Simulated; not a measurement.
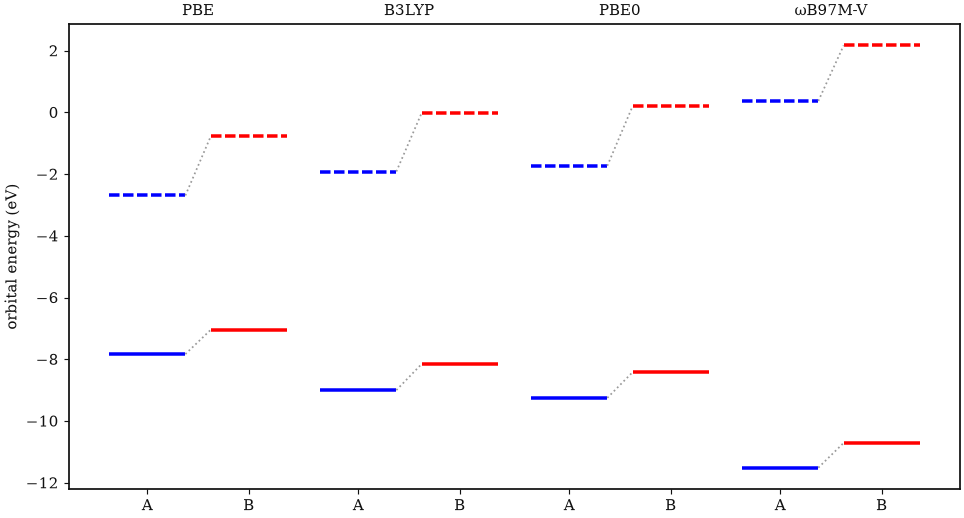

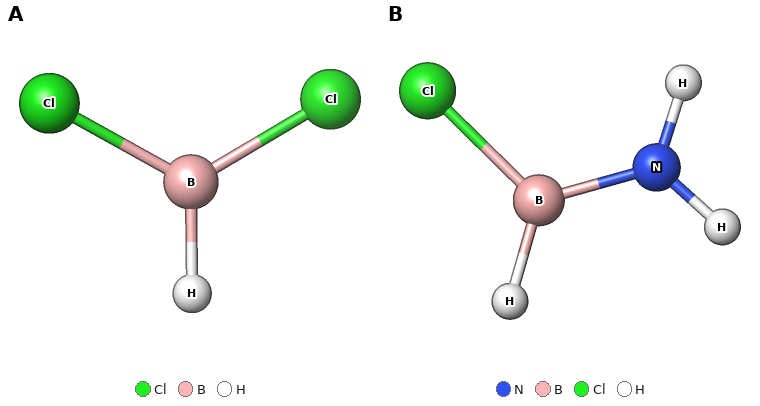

One change: A, BHCl₂ (SMILES ClBCl), becomes B, BNH₃Cl (SMILES NBCl). Cl on B is replaced by NH₂. HOMO (solid) and LUMO (dashed) computed in def2-TZVPP at PBE0-D4/def2-TZVP geometries, both minima by their frequencies, gas phase. Empty levels above zero depend strongly on the basis.

### What does the change do to HOMO and LUMO?

PBE: the HOMO rises by 0.79 eV, the LUMO rises by 1.91 eV, and the separation goes from 5.14 to 6.27 eV. B3LYP: the HOMO rises by 0.85 eV, the LUMO rises by 1.90 eV, and the separation goes from 7.08 to 8.14 eV. PBE0: the HOMO rises by 0.83 eV, the LUMO rises by 1.94 eV, and the separation goes from 7.52 to 8.62 eV. ωB97M-V: the HOMO rises by 0.80 eV, the LUMO rises by 1.80 eV, and the separation goes from 11.88 to 12.88 eV.

### Do the functionals agree on the effect?

They agree on the direction for both levels; the HOMO shift lies between 0.79 and 0.85 eV and the LUMO shift between 1.80 and 1.94 eV, while the separations themselves differ by up to 6.7 eV between functionals.
